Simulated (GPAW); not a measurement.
# AlNH3 (SMILES [NH2][AlH]) at UPBE/dzp (scalar-relativistic datasets)

Aim: energy and one-electron properties of AlNH3. 

Program for the calculation: GPAW 26.7.0.

1 further run of the same task is left out (set aside as unsound or not needed).

**1. The system as given**

AlNH3 has 5 atoms, charge 0, and is taken as a doublet. As SMILES, `[NH2][AlH]`. Geometry: relaxed at PBE0-D4/def2-TZVP. This is one conformer, not always the lowest.

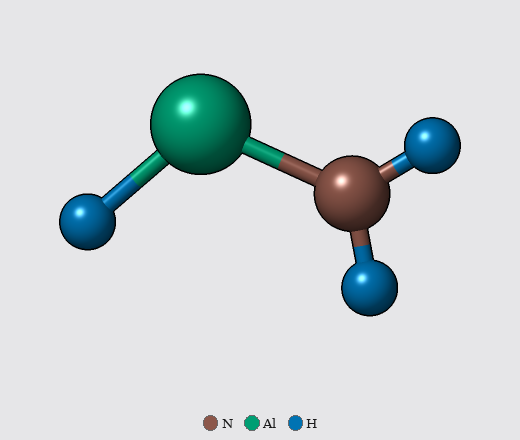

The structure, seen from a chosen angle (nitrogen brown, aluminium teal, hydrogen blue).

**2. Energy and one-electron properties at UPBE/dzp (scalar-relativistic datasets)**

gs.xyz reads:

```xyz
5

N     -0.116600    -0.660800     0.175100
Al     0.836600     0.833900     0.120800
H      0.148500    -1.505300     0.655500
H     -1.010300    -0.782800    -0.277400
H      0.191800     2.041400    -0.715400
```

calc.py reads:

```python
import numpy as np
from ase.io import read
from ase.units import Debye
from gpaw import GPAW

# Atomic positions
atoms = read("gs.xyz")
atoms.center(vacuum=4.5)
atoms.set_initial_magnetic_moments([0.5, 0.5, 0.0, 0.0, 0.0])

# GPAW settings
dft = GPAW(mode="lcao",
           basis="dzp",
           h=0.18,
           xc="PBE",
           occupations={"name": "fermi-dirac", "width": 0.0, "fixmagmom": True},
           maxiter=150,
           symmetry="off",
           txt="-")
atoms.calc = dft

energy = atoms.get_potential_energy()
print(f"Energy = {energy:.5f} eV")
forces = atoms.get_forces()
print("Forces (eV/Ang)")
for symbol, f in zip(atoms.symbols, forces):
    print(f'{symbol:2} {f[0]:9.4f} {f[1]:9.4f} {f[2]:9.4f}')
dipole = atoms.get_dipole_moment() / Debye
print(f"Dipole                  {np.linalg.norm(dipole):.3f} D")
print("Moments:", atoms.get_magnetic_moments().round(3))
```

Run with:

```sh
$ OMP_NUM_THREADS=1 python calc.py
```

Log:

```text
[...]
Number of symmetries: 1
[...]
  Number of IBZ points: 1
[...]
basis functions: 41
Spin-components: 2 (collinear spins)
Bands:           11
[...]
  Valence electrons: 11.0
[...]
  Grid points: [60 68 56]
  Charge: 0.0  # |e|
[...]
    cutoffs:
[...]
occupation numbers:
  Fixed magnetic moment: 1.000
[...]
xc functional:
  name: PBE with 2 nearest neighbor stencil
[...]
|iter     |     time |      energy | eigst |  dens |  magmom |
[...]
|iter:   1| 00:00:13 |  -22.320019 |      c|       |  +0.9995|
[...]
|iter:  11| 00:00:41 |  -20.204456c|      c| -4.46c|  +1.0000|
Converged in 11 steps
[...]
Energy contributions relative to reference atoms: (reference = -8122.615256)
Energy contributions:
  Kinetic:          21.173155
  Coulomb:         -21.013453
  Zero:              0.264309
  External:          0.000000
  Xc:              -20.628467
  Entropy:           0.000000
  Spinorbit:         0.000000
  ----------------------------
  Free energy:     -20.204456
  Extrapolated:    -20.204456
dipole moment: (-0.076144, -0.256779, 0.058810)  # |e|*Ang
Total magnetic moment: (0.000000, 0.000000, 0.999985)
Local magnetic moments
|        x |        y |         z |
|----------|----------|-----------|
| 0.000000 | 0.000000 |  0.008405 |  # N    0
| 0.000000 | 0.000000 |  0.212950 |  # Al   1
| 0.000000 | 0.000000 | -0.000029 |  # H    2
| 0.000000 | 0.000000 |  0.006632 |  # H    3
| 0.000000 | 0.000000 |  0.039929 |  # H    4
Fermi levels: -2.094, -3.495
Eigenvalues  # (at kpt = [0.000, 0.000, 0.000])
| band index |      eig [eV] | occ [0-1] |      eig [eV] | occ [0-1] |
|------------|---------------|-----------|---------------|-----------|
|          0 |       -20.480 |     1.000 |       -20.456 |     1.000 |
|          1 |       -11.710 |     1.000 |       -11.669 |     1.000 |
|          2 |       -10.574 |     1.000 |       -10.354 |     1.000 |
|          3 |        -7.903 |     1.000 |        -7.564 |     1.000 |
|          4 |        -6.063 |     1.000 |        -6.039 |     1.000 |
|          5 |        -4.350 |     1.000 |        -2.640 |     0.000 |
|          6 |        -1.548 |     0.000 |        -0.904 |     0.000 |
|          7 |         0.421 |     0.000 |         0.802 |     0.000 |
|          8 |         1.958 |     0.000 |         2.665 |     0.000 |
|          9 |         2.995 |     0.000 |         3.157 |     0.000 |
|         10 |         3.012 |     0.000 |         3.312 |     0.000 |
Gap: 1.093 eV
Transition (v -> c):
[...]
Forces (eV/Ang)
N     0.3911    0.5485   -0.0548
Al    0.4244    0.3735    0.0910
H     0.2941   -0.8789    0.5005
H    -0.9352   -0.1232   -0.4893
H    -0.0879    0.0945   -0.0871
Dipole                  1.317 D
Moments: [ 0.008  0.213 -0.     0.007  0.04 ]
```

It took 43 s on 1 thread of Intel Xeon Platinum 8175M at 2.50GHz (Skylake/Cascade Lake), shared host; peak memory 0.83 GiB.

**3. What came out**

Level: UPBE/dzp (scalar-relativistic datasets).

```
                                              quantity        value
energy as printed (from the program's reference atoms)  -20.2045 eV
                                         dipole moment       1.32 D
                    HOMO energy (highest over α and β)     -4.35 eV
                     LUMO energy (lowest over α and β)     -2.64 eV
                              largest force on an atom   1.063 eV/Å
```

What this shows: The largest force is 1.06 eV/Å: the shape isn't a stationary point for this species at this level.
